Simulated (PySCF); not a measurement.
Excited-state calculation of C2H10NPSi

C2H10NPSi, computed with TDDFT BP86/3-21G, vertical, gas phase, core orbitals frozen in the response (PySCF 2.14.0).

The geometry comes from this level: GFN2-xTB. It belongs to a series of runs on one base structure; here: BP86/3-21G; 25 states; level_shift 0.3.

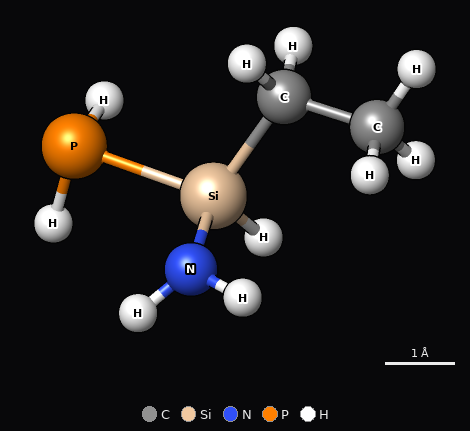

**Figure 1.** The input geometry (ball-and-stick view, seen at a tilt).

## Input
```
{"job": {"kind": "uv", "xc": "BP86", "basis": "3-21G", "nstates": 25, "ntriplets": 5, "tda": false, "scf": {"level_shift": 0.3}}, "charge": 0, "multiplicity": 1}
C     -2.115177    -0.179597     0.095525
C     -0.971760     0.692044    -0.404379
Si     0.737597    -0.054087    -0.029071
N      0.882806    -1.532746    -0.900155
P      2.347377     1.235105    -0.922279
H     -2.038633    -0.335867     1.169031
H     -2.093133    -1.152212    -0.389730
H     -3.079095     0.282075    -0.112139
H     -1.051042     1.679533     0.053033
H     -1.076700     0.840145    -1.480064
H      0.876567    -0.188616     1.439996
H      0.215703    -2.272460    -0.756706
H      1.794244    -1.913301    -1.095745
H      3.365125     0.651633    -0.191739
H      2.201708     2.256340    -0.003147
```

The first line tells a small driver script what to run in PySCF; the rest is the geometry in Å.

Launch command:
```bash
OMP_NUM_THREADS=1 python <driver script> task.json out
```

## Log
```
final grid: 110984 points
cycle   1  E = -763.8011910080  dE = -2.513e-01  |g| = 4.669e-01  |ddm| = 3.351e+00
cycle   2  E = -763.8378927175  dE = -3.670e-02  |g| = 3.838e-01  |ddm| = 1.010e+00
cycle   3  E = -763.8658556237  dE = -2.796e-02  |g| = 8.749e-02  |ddm| = 2.403e-01
cycle   4  E = -763.8681225111  dE = -2.267e-03  |g| = 2.254e-02  |ddm| = 1.101e-01
cycle   5  E = -763.8682546051  dE = -1.321e-04  |g| = 4.313e-03  |ddm| = 3.289e-02
cycle   6  E = -763.8682598823  dE = -5.277e-06  |g| = 1.871e-03  |ddm| = 8.195e-03
cycle   7  E = -763.8682609483  dE = -1.066e-06  |g| = 5.010e-04  |ddm| = 2.713e-03
cycle   8  E = -763.8682610417  dE = -9.341e-08  |g| = 1.415e-04  |ddm| = 1.215e-03
cycle   9  E = -763.8682610591  dE = -1.740e-08  |g| = 7.138e-05  |ddm| = 5.523e-04
cycle  10  E = -763.8682610638  dE = -4.739e-09  |g| = 3.323e-05  |ddm| = 2.744e-04
cycle  11  E = -763.8682610651  dE = -1.316e-09  |g| = 1.854e-05  |ddm| = 1.462e-04
cycle  12  E = -763.8682610655  dE = -4.020e-10  |g| = 1.055e-05  |ddm| = 8.145e-05
level shift removed, Fock matrix diagonalised once more
converged SCF energy = -763.8682610655

Static polarisability (au): isotropic 69.701, principal 57.232 65.005 86.866

Singlet excitations
state   eV       nm        f      main configurations
  1   5.5940    221.6   0.00147   H->L 0.98
  2   5.8859    210.6   0.00584   H->L+1 0.97
  3   6.5796    188.4   0.04276   H-1->L 0.67, H-1->L+1 0.19
  4   6.7345    184.1   0.01248   H->L+2 0.89
  5   7.0722    175.3   0.13796   H-1->L+1 0.54, H-1->L 0.14, H-2->L 0.09
  6   7.1009    174.6   0.02759   H->L+3 0.85
  7   7.4466    166.5   0.03292   H->L+4 0.87
  8   7.5425    164.4   0.05405   H-2->L 0.43, H-1->L+2 0.40
  9   7.6772    161.5   0.07764   H-2->L 0.43, H-1->L+2 0.29, H-1->L+1 0.10
 10   7.8940    157.1   0.05052   H-1->L+3 0.50, H-1->L+4 0.28, H-2->L+1 0.16
 11   7.9747    155.5   0.03481   H-2->L+1 0.59, H-1->L+4 0.12, H-1->L+2 0.10
 12   8.2403    150.5   0.08886   H-1->L+4 0.47, H-1->L+3 0.37
 13   8.5068    145.7   0.00669   H-3->L 0.51, H-4->L 0.37, H-2->L+2 0.10
 14   8.5632    144.8   0.00937   H-2->L+2 0.76, H-4->L 0.20
 15   8.7879    141.1   0.01508   H-4->L+1 0.45, H-3->L+1 0.41
 16   8.8458    140.2   0.08292   H-4->L 0.27, H-3->L 0.23, H-4->L+1 0.12
 17   8.8991    139.3   0.04636   H->L+5 0.31, H->L+7 0.27, H->L+6 0.18
 18   8.9389    138.7   0.00810   H-2->L+3 0.62, H->L+6 0.31
 19   8.9620    138.3   0.00324   H->L+6 0.43, H-2->L+3 0.25, H->L+7 0.19
 20   9.1260    135.9   0.05066   H-3->L+1 0.35, H-4->L+1 0.30, H-1->L+5 0.12
 21   9.2065    134.7   0.07612   H->L+7 0.31, H->L+8 0.27, H->L+5 0.15
 22   9.3428    132.7   0.06119   H-2->L+4 0.68, H-3->L+2 0.11
 23   9.4472    131.2   0.01017   H->L+8 0.49, H-5->L 0.11, H-1->L+6 0.10
 24   9.4708    130.9   0.04887   H-1->L+5 0.50, H-1->L+6 0.19
 25   9.5391    130.0   0.02580   H-1->L+6 0.50, H-3->L+2 0.15, H-1->L+5 0.12

Triplet excitations (Tamm-Dancoff, eV): 5.4036 5.7277 5.8246 6.0564 6.4176
```

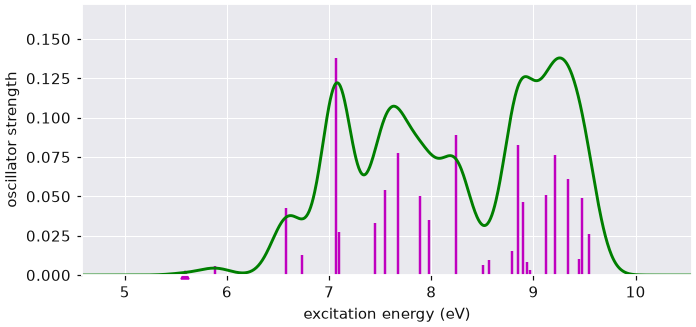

**Figure 2.** Computed excitations as sticks (degenerate states added up, dark ones marked on the axis), with a Gaussian envelope of 0.35 eV full width at half maximum, scaled to the tallest. Of the 25 states the lowest lies at 5.59 eV (f = 0.001); the strongest line is at 7.07 eV, or 175 nm (f = 0.138).

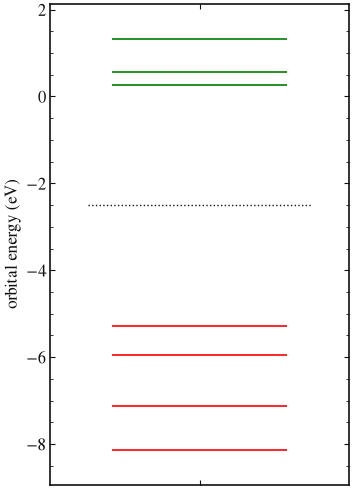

**Figure 3.** Orbital energies near the frontier; the dotted line parts filled from empty levels, and levels within 0.02 eV of each other stand side by side. Highest filled −5.27 eV, lowest empty 0.26 eV, 5.53 eV apart.

## Key numbers

| quantity | value |
| --- | --- |
| outcome | converged |
| total energy | −763.868261 hartree |
| HOMO | −5.27 eV |
| LUMO | 0.26 eV |
| dipole moment | 2.26 D |
| mean polarisability | 69.70 a.u. |
| lowest singlet excitation | 5.59 eV |
| hardware | 1 CPU thread, shared host |
| wall time | 11 s |
| peak memory | 0.67 GiB |

## Remarks

Settings noted for this run: BP86/3-21G; 25 states; level_shift 0.3.

Hardware used: one thread of Arm Neoverse V1. The machine was shared with other jobs.
